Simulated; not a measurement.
# The potential across F/Zn(0001)

A slab of F/Zn(0001) between vacuum on both sides (PBEsol, 7 × 7 k-points in the plane). The curve is the electrostatic potential energy of an electron, averaged over planes parallel to the surface; zero is the Fermi level.

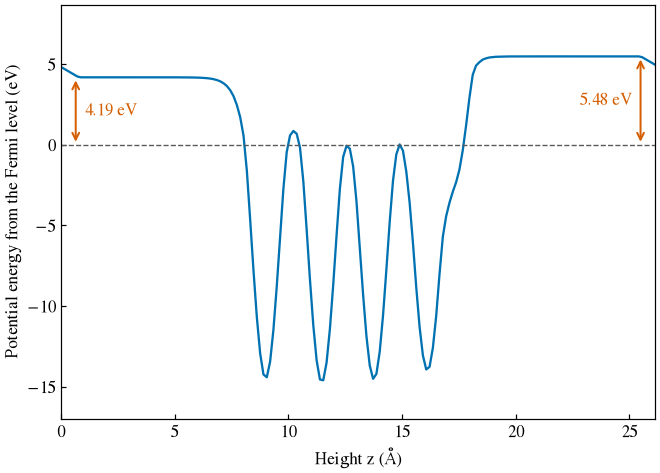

Away from the slab the potential is flat, and its height above the Fermi level is the work function: 5.48 eV on the upper face and 4.19 eV on the lower one. The difference of 1.29 eV is the step that the slab's dipole makes between its two sides. The kink at the cell's edge is the counter-step of the dipole correction. There is one F atom to 12.3 Å² of surface. F sits on the upper face alone, at bridge sites; whether it would rather sit elsewhere isn't told here. The lower face is bare. Near the atoms the curve depends on how their cores are smoothed; only its flat parts count here. With so few layers the work function can still change by about a tenth of an eV as the slab grows.

Unless a measurement is named, the values are calculated.

Cost of the run (relaxation of atoms and DOS, PBEsol, Zn8F, 18 atoms, k-mesh 7×7×1, cutoff 420 eV): 15 min of wall time on 4 threads of Arm Neoverse V1, shared host.
